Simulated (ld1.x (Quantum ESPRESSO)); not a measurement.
# A TM potential for palladium, from input to tests

Task: generate the file, and judge it by its errors in other configurations, its logarithmic derivatives, its ghosts and its cutoff.

The numbers are computed with ld1.x (Quantum ESPRESSO) 7.5 (PBEsol, scalar-relativistic, spin-unpolarised reference atom).

### Step 1. Starting point

Typed settings, in words:

```json
{
  "element": "palladium (Pd, Z = 46)",
  "type": "norm-conserving Troullier–Martins (Kleinman–Bylander form)",
  "frozen core": "[Kr]",
  "valence charge": "10",
  "reference configuration": "4d8.5 5s0 5p0 (charge +1.5)",
  "partial waves": "5s (bound, empty): rc 2.00 bohr; 4d (bound): rc 1.30 bohr; 5p (bound, empty): rc 2.15 bohr",
  "local potential": "the p channel",
  "core correction": "Bessel-smoothed model core inside 0.80 bohr"
}
```

An earlier all-electron run gives the scale for the radii.

All-electron outer shells of the reference configuration (PBEsol, scalar-relativistic, ld1.x):

```json
{"shell": "4s", "level (eV)": "-103.24", "outermost node (bohr)": "0.45", "outermost maximum (bohr)": "0.85"}
{"shell": "4p", "level (eV)": "-68.98", "outermost node (bohr)": "0.46", "outermost maximum (bohr)": "0.91"}
{"shell": "4d", "level (eV)": "-20.74", "outermost node (bohr)": "0.45", "outermost maximum (bohr)": "1.09"}
{"shell": "5s", "level (eV)": "-15.42", "outermost node (bohr)": "1.14", "outermost maximum (bohr)": "2.33"}
{"shell": "5p", "level (eV)": "-9.85", "outermost node (bohr)": "1.28", "outermost maximum (bohr)": "2.88"}
```

### Step 2. Generation

Input file Pd.in:

```
 &input
   title='Pd', zed=46., rel=1, dft='PBESOL', iswitch=3,
   config='[Kr] 4d8.5 5s0 5p0',
   nld=3, rlderiv=2.35, eminld=-4.0, emaxld=5.0, deld=0.02
 /
 &inputp
   pseudotype=2, tm=.true., lloc=1,
   nlcc=.true., new_core_ps=.true., rcore=0.80,
   file_pseudopw='Pd.UPF', file_wfcaegen='ae.wfc', file_wfcncgen='nc.wfc', file_beta='beta', file_chi='chi'
 /
3
5S  1  0   0.00   0.00  2.00  2.00  0.0
4D  3  2   8.50   0.00  1.30  1.30  0.0
5P  2  1   0.00   0.00  2.15  2.15  0.0
 &test
   configts(1)='4d8.5 5s0 5p0'
 /
```

On the command line:

```bash
ld1.x < Pd.in > Pd.out
```

Output in Pd.out (without the banner and most projector matrices):

```text
     Program LD1 v.7.5
     --------------------------- All-electron run ----------------------------

     Pd
     scalar relativistic calculation

     atomic number is 46.00
     dft =PBESOL   lsd =0 sic =0 latt =0  beta=0.20 tr2=1.0E-14
     Exchange-correlation= PBESOL
                           (   1   4  10   8   0   0   0)
     mesh =1235 r(mesh) =  99.12271 a.u. xmin = -7.00 dx = 0.01250
     1 Ry =  13.60569312 eV, c = 137.03599908

     n l     nl                  e(Ry)          e(Ha)          e(eV)
     1 0     1S 1( 2.00)     -1776.5087      -888.2544    -24170.6323
     2 0     2S 1( 2.00)      -260.5265      -130.2633     -3544.6438
     2 1     2P 1( 6.00)      -233.7555      -116.8778     -3180.4059
     3 0     3S 1( 2.00)       -48.0411       -24.0205      -653.6323
     3 1     3P 1( 6.00)       -39.2433       -19.6217      -533.9324
     4 0     4S 1( 2.00)        -7.5877        -3.7939      -103.2363
     4 1     4P 1( 6.00)        -5.0696        -2.5348       -68.9758
     3 2     3D 1(10.00)       -25.2592       -12.6296      -343.6695
     4 2     4D 1( 8.50)        -1.5247        -0.7623       -20.7441
     5 0     5S 1( 0.00)        -1.1337        -0.5668       -15.4246
     5 1     5P 1( 0.00)        -0.7236        -0.3618        -9.8449

     final scf error:  8.9E-15 reached in  22 iterations

     Etot =  -10085.548693 Ry,   -5042.774346 Ha, -137220.880494 eV

     Ekin =   10460.639121 Ry,    5230.319560 Ha,  142324.245747 eV
     Encl =  -24319.216951 Ry,  -12159.608475 Ha, -330879.802821 eV
     Eh   =    4054.765948 Ry,    2027.382974 Ha,   55167.901177 eV
     Exc  =    -281.736811 Ry,    -140.868406 Ha,   -3833.224598 eV

     normalization and overlap integrals

     s(1S/1S) =  1.000000  <r> =   0.0319  <r2> =    0.0014  r(max) =   0.0207
     s(2S/2S) =  1.000000  <r> =   0.1384  <r2> =    0.0226  r(max) =   0.1175
     s(2P/2P) =  1.000000  <r> =   0.1207  <r2> =    0.0178  r(max) =   0.0938
     s(3S/3S) =  1.000000  <r> =   0.3796  <r2> =    0.1648  r(max) =   0.3401
     s(3P/3P) =  1.000000  <r> =   0.3789  <r2> =    0.1668  r(max) =   0.3358
     s(4S/4S) =  1.000000  <r> =   0.9440  <r2> =    1.0102  r(max) =   0.8469
     s(4P/4P) =  1.000000  <r> =   1.0372  <r2> =    1.2335  r(max) =   0.9129
     s(3D/3D) =  1.000000  <r> =   0.3578  <r2> =    0.1527  r(max) =   0.2819
     s(4D/4D) =  1.000000  <r> =   1.4131  <r2> =    2.4136  r(max) =   1.0875
     s(5S/5S) =  1.000000  <r> =   2.7141  <r2> =    8.3370  r(max) =   2.3311
     s(5P/5P) =  1.000000  <r> =   3.3989  <r2> =   13.1327  r(max) =   2.8831

     ------------------------ End of All-electron run ------------------------

     --------------------- Generating NC pseudopotential ---------------------

      Generating local pot.: lloc=1, matching radius rcloc =   2.1500

      Computing core charge for nlcc:

       r > 0.81 : true rho core
      Core charge pseudized with two Bessel functions
      Integrated core pseudo-charge :  12.13

      Wfc   5S  rcut= 2.006  Using Troullier-Martins method

      Wfc   4D  rcut= 1.312  Using Troullier-Martins method

     ------------------- End of pseudopotential generation -------------------

     [... the all-electron block is printed once more ...]


     Computing logarithmic derivative in   2.34580
     Computing logarithmic derivative in   2.34580
     Computing the partial wave expansion
     R is outside the sphere for l=    0 j= 0.00
       no projector for channel:   1
     R is outside the sphere for l=    2 j= 0.00

     ---------------------- Testing the pseudopotential ----------------------

     Pd
     scalar relativistic calculation

     atomic number is 46.00   valence charge is 10.00
     dft =PBESOL   lsd =0 sic =0 latt =0  beta=0.20 tr2=1.0E-14
     mesh =1235 r(mesh) =  99.12271 xmin = -7.00 dx = 0.01250

     n l     nl             e AE (Ry)        e PS (Ry)    De AE-PS (Ry)
     3 2     4D   1( 8.50)       -1.52466       -1.52466       -0.00000
     1 0     5S   1( 0.00)       -1.13369       -1.13369        0.00000
     2 1     5P   1( 0.00)       -0.72358       -0.72358       -0.00000

     eps = 2.8E-16  iter =  6

     Etot =  -10085.548693 Ry,   -5042.774346 Ha, -137220.880494 eV
     Etotps =   -80.170500 Ry,     -40.085250 Ha,   -1090.775217 eV

     Ekin =      54.329480 Ry,      27.164740 Ha,     739.190228 eV
     Encl =     -96.251711 Ry,     -48.125855 Ha,   -1309.571238 eV
     Ehrt =      46.291552 Ry,      23.145776 Ha,     629.828650 eV
     Ecxc =     -35.696322 Ry,     -17.848161 Ha,    -485.673208 eV
     (Ecc =     -22.220963 Ry,     -11.110481 Ha,    -302.331600 eV)
     Epseu=     -48.843498 Ry,     -24.421749 Ha,    -664.549649 eV

     ---------------------- End of pseudopotential test ----------------------
```

Wall time 1.1 s (1 thread of Neoverse-V2, shared host). This counts the later configuration tests of the new file too.

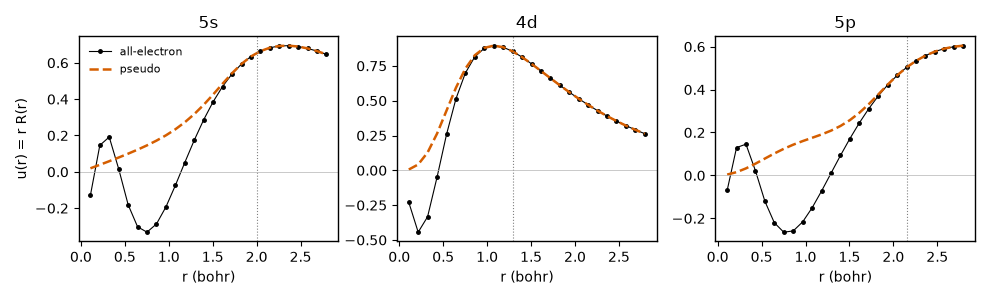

All-electron and pseudo partial waves (5s, 4d, 5p), with the matching radii dotted. The curves join 26 sampled radii, too few to resolve the innermost nodes.

### Step 3. Testing the new file in other configurations

Input file Pd.test.in:

```
 &input
   title='Pd', zed=46., rel=1, dft='PBESOL', iswitch=2,
   config='[Kr] 4d8.5 5s0 5p0'
 /
 &test
   file_pseudo='Pd.UPF', nconf=8,
   configts(1)='4d8.5 5s0 5p0',
   configts(2)='4d10 5s0 5p0',
   configts(3)='4d9 5s0 5p0',
   configts(4)='4d8 5s0 5p0',
   configts(5)='4d9.5 5s0 5p0',
   configts(6)='4d8 5s1 5p0',
   configts(7)='4d6 5s0 5p0',
   configts(8)='4d7 5s0 5p0'
 /
```

On the command line:

```bash
ld1.x < Pd.test.in > Pd.test.out
```

Pd.test.out, the pseudopotential blocks:

```text
     ---------------------- Testing the pseudopotential ----------------------

     Pd
     scalar relativistic calculation

     atomic number is 46.00   valence charge is 10.00
     dft =PBESOL   lsd =0 sic =0 latt =0  beta=0.20 tr2=1.0E-14
     mesh =1235 r(mesh) =  99.12271 xmin = -7.00 dx = 0.01250

     n l     nl             e AE (Ry)        e PS (Ry)    De AE-PS (Ry)
     3 2     4D   1( 8.50)       -1.52466       -1.52466       -0.00000
     1 0     5S   1( 0.00)       -1.13369       -1.13369        0.00000
     2 1     5P   1( 0.00)       -0.72358       -0.72358       -0.00000

     eps = 7.8E-15  iter =  4

     Etot =  -10085.548693 Ry,   -5042.774346 Ha, -137220.880494 eV
     Etotps =   -80.170500 Ry,     -40.085250 Ha,   -1090.775221 eV

     Ekin =      54.329481 Ry,      27.164740 Ha,     739.190242 eV
     Encl =     -96.251711 Ry,     -48.125856 Ha,   -1309.571248 eV
     Ehrt =      46.291553 Ry,      23.145776 Ha,     629.828662 eV
     Ecxc =     -35.696323 Ry,     -17.848161 Ha,    -485.673212 eV
     (Ecc =     -22.220963 Ry,     -11.110481 Ha,    -302.331600 eV)
     Epseu=     -48.843499 Ry,     -24.421750 Ha,    -664.549665 eV

     ---------------------- End of pseudopotential test ----------------------

     ---------------------- Testing the pseudopotential ----------------------

     Pd
     [...]
     n l     nl             e AE (Ry)        e PS (Ry)    De AE-PS (Ry)
     3 2     4D   1(10.00)       -0.29767       -0.28217       -0.01550  !
     1 0     5S   1( 0.00)       -0.24226       -0.24772        0.00546  !
     2 1     5P   1( 0.00)       -0.01718       -0.02188        0.00470

     eps = 6.7E-15  iter = 10

     Etot =  -10086.867267 Ry,   -5043.433634 Ha, -137238.820611 eV
     Etotps =   -81.469887 Ry,     -40.734944 Ha,   -1108.454285 eV
     dEtot_ae =      -1.318574 Ry
     dEtot_ps =      -1.299387 Ry,   Delta E=      -0.019187 Ry

     [...]
     ---------------------- End of pseudopotential test ----------------------

     ---------------------- Testing the pseudopotential ----------------------

     Pd
     [...]
     n l     nl             e AE (Ry)        e PS (Ry)    De AE-PS (Ry)
     3 2     4D   1( 9.00)       -1.07438       -1.06248       -0.01190  !
     1 0     5S   1( 0.00)       -0.80812       -0.80854        0.00042
     2 1     5P   1( 0.00)       -0.45059       -0.45223        0.00164

     eps = 1.9E-16  iter =  9

     Etot =  -10086.196958 Ry,   -5043.098479 Ha, -137229.700583 eV
     Etotps =   -80.815548 Ry,     -40.407774 Ha,   -1099.551546 eV
     dEtot_ae =      -0.648265 Ry
     dEtot_ps =      -0.645048 Ry,   Delta E=      -0.003217 Ry

     [...]
     ---------------------- End of pseudopotential test ----------------------

     ---------------------- Testing the pseudopotential ----------------------

     Pd
     [...]
     n l     nl             e AE (Ry)        e PS (Ry)    De AE-PS (Ry)
     3 2     4D   1( 8.00)       -2.00795       -2.02581        0.01786  !
     1 0     5S   1( 0.00)       -1.48215       -1.48298        0.00083
     2 1     5P   1( 0.00)       -1.02340       -1.02406        0.00066

     eps = 5.5E-15  iter = 17

     Etot =  -10084.666889 Ry,   -5042.333444 Ha, -137208.882938 eV
     Etotps =   -79.284392 Ry,     -39.642196 Ha,   -1078.719105 eV
     dEtot_ae =       0.881804 Ry
     dEtot_ps =       0.886108 Ry,   Delta E=      -0.004304 Ry

     [...]
     ---------------------- End of pseudopotential test ----------------------

     ---------------------- Testing the pseudopotential ----------------------

     Pd
     [...]
     n l     nl             e AE (Ry)        e PS (Ry)    De AE-PS (Ry)
     3 2     4D   1( 9.50)       -0.66251       -0.64540       -0.01711  !
     1 0     5S   1( 0.00)       -0.50902       -0.51131        0.00228
     2 1     5P   1( 0.00)       -0.21038       -0.21431        0.00393

     eps = 1.6E-15  iter = 10

     Etot =  -10086.629427 Ry,   -5043.314713 Ha, -137235.584623 eV
     Etotps =   -81.240487 Ry,     -40.620243 Ha,   -1105.333131 eV
     dEtot_ae =      -1.080734 Ry
     dEtot_ps =      -1.069987 Ry,   Delta E=      -0.010747 Ry

     [...]
     ---------------------- End of pseudopotential test ----------------------

     ---------------------- Testing the pseudopotential ----------------------

     Pd
     [...]
     n l     nl             e AE (Ry)        e PS (Ry)    De AE-PS (Ry)
     3 2     4D   1( 8.00)       -1.32192       -1.33788        0.01596  !
     1 0     5S   1( 1.00)       -0.91729       -0.91550       -0.00179
     2 1     5P   1( 0.00)       -0.52642       -0.52466       -0.00176

     eps = 2.4E-15  iter = 15

     Etot =  -10085.862976 Ry,   -5042.931488 Ha, -137225.156527 eV
     Etotps =   -80.480026 Ry,     -40.240013 Ha,   -1094.986532 eV
     dEtot_ae =      -0.314283 Ry
     dEtot_ps =      -0.309526 Ry,   Delta E=      -0.004757 Ry

     [...]
     ---------------------- End of pseudopotential test ----------------------

     ---------------------- Testing the pseudopotential ----------------------

     Pd
     [...]
     n l     nl             e AE (Ry)        e PS (Ry)    De AE-PS (Ry)
     3 2     4D   1( 6.00)       -4.20700       -4.33156        0.12456  !
     1 0     5S   1( 0.00)       -3.06384       -3.06970        0.00586  !
     2 1     5P   1( 0.00)       -2.43444       -2.51157        0.07712  !

     eps = 1.3E-15  iter =  7

     Etot =  -10078.517114 Ry,   -5039.258557 Ha, -137125.210982 eV
     Etotps =   -72.997477 Ry,     -36.498738 Ha,    -993.181268 eV
     dEtot_ae =       7.031579 Ry
     dEtot_ps =       7.173023 Ry,   Delta E=      -0.141444 Ry

     [...]
     ---------------------- End of pseudopotential test ----------------------

     ---------------------- Testing the pseudopotential ----------------------

     Pd
     [...]
     n l     nl             e AE (Ry)        e PS (Ry)    De AE-PS (Ry)
     3 2     4D   1( 7.00)       -3.05915       -3.12590        0.06674  !
     1 0     5S   1( 0.00)       -2.23851       -2.24276        0.00424
     2 1     5P   1( 0.00)       -1.69051       -1.70799        0.01749  !

     eps = 4.5E-16  iter = 12

     Etot =  -10082.142347 Ry,   -5041.071174 Ha, -137174.534798 eV
     Etotps =   -76.718466 Ry,     -38.359233 Ha,   -1043.807911 eV
     dEtot_ae =       3.406346 Ry
     dEtot_ps =       3.452034 Ry,   Delta E=      -0.045688 Ry

     [...]
     ---------------------- End of pseudopotential test ----------------------
```

The tests as a table, with energies relative to 4d8.5 5s0 5p0.

```csv
valence configuration,charge,ΔE all-electron (eV),error AE − PS (meV)
4d10 5s0 5p0,0,-17.940,-261
4d9 5s0 5p0,+1,-8.820,-44
4d8 5s0 5p0,+2,11.998,-59
4d9.5 5s0 5p0,+0.5,-14.704,-146
4d8 5s1 5p0,+1,-4.276,-65
4d6 5s0 5p0,+4,95.670,-1924
4d7 5s0 5p0,+3,46.346,-622
```

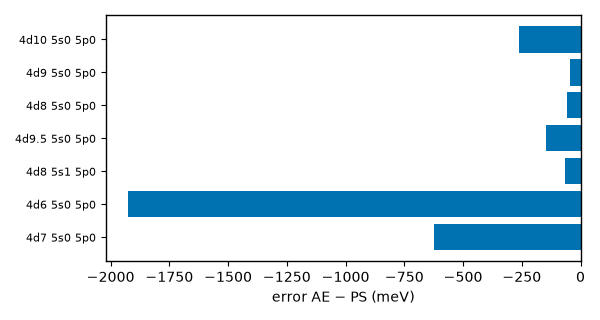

Error of the potential in each test configuration.

### Step 4. Logarithmic derivatives

Taken from the files of the generation run. The phase is arctan(r·u′/u) with u = r·R, unwrapped, with energies in Ry. A pole is an energy at which the radial function vanishes at the test radius. The pseudo phase is shifted by a multiple of π to meet the all-electron one at the reference energy. Levels narrower than the energy grid can be missing from the poles. The last column is the largest difference on the grid between −1 and +1 Ry.

```tsv
channel	radius (bohr)	reference (Ry)	poles AE	poles PS	window around the reference with phases within 0.05 rad (Ry)	largest difference near zero (rad)
s	2.35	-1.13	2.14	2.47	below 4.6	0.015
p	2.35	-0.72	3.63	1.77	below -0.1	0.143
d	2.35	-1.52	-1.11	-1.08	-1.8 to -0.2	0.148
```

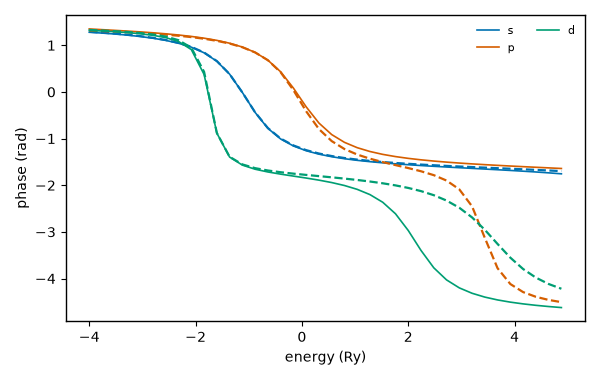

All-electron (solid) and pseudo (dashed) phases against energy.

### Step 5. Cutoff and ghost test in a Bessel basis

A separate test, outside the generator: the pseudo-atom's Hamiltonian at the reference potential is diagonalised in spherical Bessel functions j_l(qr) that vanish at 20 bohr, with q² up to the cutoff.

All-electron valence levels (Ry): 5s -1.1337, 4d -1.5247, 5p -0.7236. The lowest levels of each channel (Ry) by cutoff; the last column sums, over occupied levels, occupation times the distance from the level at 400 Ry. A positive value at high cutoff is not a bound level.

```csv
cutoff (Ry),s #1,s #2,d #1,p #1,f #1,Σ f·Δε (mRy)
8,-5.4437,-1.1202,-0.4158,-0.7073,-0.1490,9425.1
15,-7.0262,-1.1281,-0.5386,-0.7146,-0.1490,8381.7
21,-7.0555,-1.1323,-0.9362,-0.7217,-0.1490,5001.7
35,-7.0901,-1.1332,-1.3981,-0.7233,-0.1490,1075.8
45,-7.1068,-1.1335,-1.4893,-0.7235,-0.1490,300.6
60,-7.1127,-1.1336,-1.5212,-0.7235,-0.1490,29.6
70,-7.1203,-1.1337,-1.5240,-0.7236,-0.1490,5.4
80,-7.1227,-1.1337,-1.5245,-0.7236,-0.1490,1.4
90,-7.1230,-1.1337,-1.5246,-0.7236,-0.1490,0.8
110,-7.1248,-1.1337,-1.5246,-0.7236,-0.1490,0.6
400,-7.1257,-1.1337,-1.5247,-0.7236,-0.1490,0.0
```

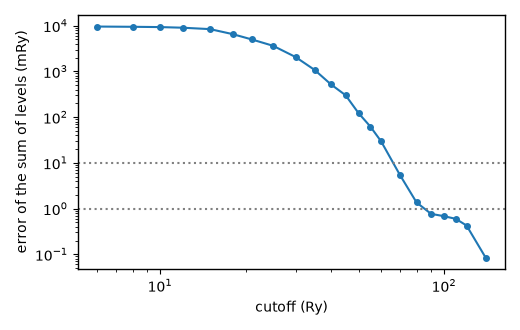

Occupation-weighted error of the valence levels against the cutoff; the dotted lines mark 10 and 1 mRy.

The sum stays within 10 mRy from 70 Ry and within 1 mRy from 90 Ry. The sum leaves out empty levels, which can need more. Ghost test: ghost state, bound below the all-electron valence or empty levels of the same l: s at -96.9 eV.

### Step 6. Summary of results

```
                                                quantity                       value
               cutoffs for 10 and 1 mRy, occupied levels             70 Ry and 90 Ry
                                            bound ghosts              s at -96.95 eV
                            largest test error (AE − PS)  -1924 meV, for 4d6 5s0 5p0
largest phase difference near zero energy, channels read                   0.148 rad
```

In words: It has a bound ghost (s), a state that the atom doesn't have, and that rules the file out. By total energies transferability is poor: the largest error is 1924 meV on 95.7 eV, for 4d6 5s0 5p0. That test lies far up in energy; among those under 40 eV, nearer to bonding, the largest error is 261 meV. The potential is of middling hardness: the looser tolerance needs 70 Ry. Near zero energy the largest phase difference among the channels read is 0.15 rad, in the d channel. In the p channel the atom's pole at 3.63 Ry sits lower, at 1.77 Ry, in the pseudo curve.
